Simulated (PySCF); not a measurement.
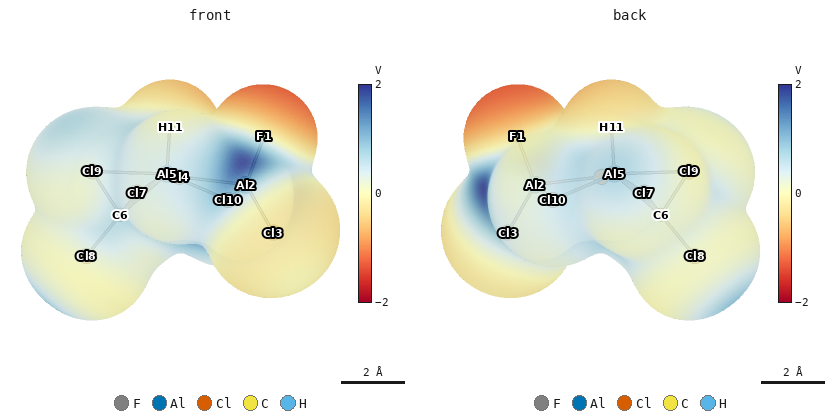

CHAl₂Cl₆F. The molecular electrostatic potential painted on the density surface at 0.001 e/bohr³, seen from the front and from behind; the colour scale runs from red (negative) to blue (positive).

Geometry: GFN2-xTB.

Level of theory: PBE0/pcSseg-1, SCF density, gas phase, non-relativistic in PySCF.

```yaml
atoms:
  - { symbol: F, position_ang: [2.8400, 1.8489, -0.0249] }
  - { symbol: Al, position_ang: [2.4696, 0.3377, 0.5220] }
  - { symbol: Cl, position_ang: [3.7740, -1.0057, 1.2607] }
  - { symbol: Cl, position_ang: [0.7176, 0.6450, 1.8227] }
  - { symbol: Al, position_ang: [-0.5193, 0.3786, 0.0464] }
  - { symbol: C, position_ang: [-1.9815, -1.0141, 0.3781] }
  - { symbol: Cl, position_ang: [-2.1889, -0.5742, -1.3800] }
  - { symbol: Cl, position_ang: [-2.9755, -2.3741, 0.7674] }
  - { symbol: Cl, position_ang: [-2.5921, 0.4716, 1.2419] }
  - { symbol: Cl, position_ang: [1.1577, -0.4968, -1.0391] }
  - { symbol: H, position_ang: [-0.6964, 1.7857, -0.5413] }
```

Where is the surface potential most negative and most positive?

The most negative region (about −1.2 V) lies over F1, the most positive (about +1.8 V) over Al2. Cl8 shows a σ-hole: about +0.9 V at the tip opposite its bond, against about +0.1 V on its flanks.

What dipole moment does the calculation give?

Its dipole moment is 2.20 D.

The PBE0/pcSseg-1 NMR shielding run behind this (11 atoms in its input) took 2 min of wall time on one thread of Arm Neoverse N1, with a peak memory of 1 GiB. The host was shared with other jobs, which can slow a run.
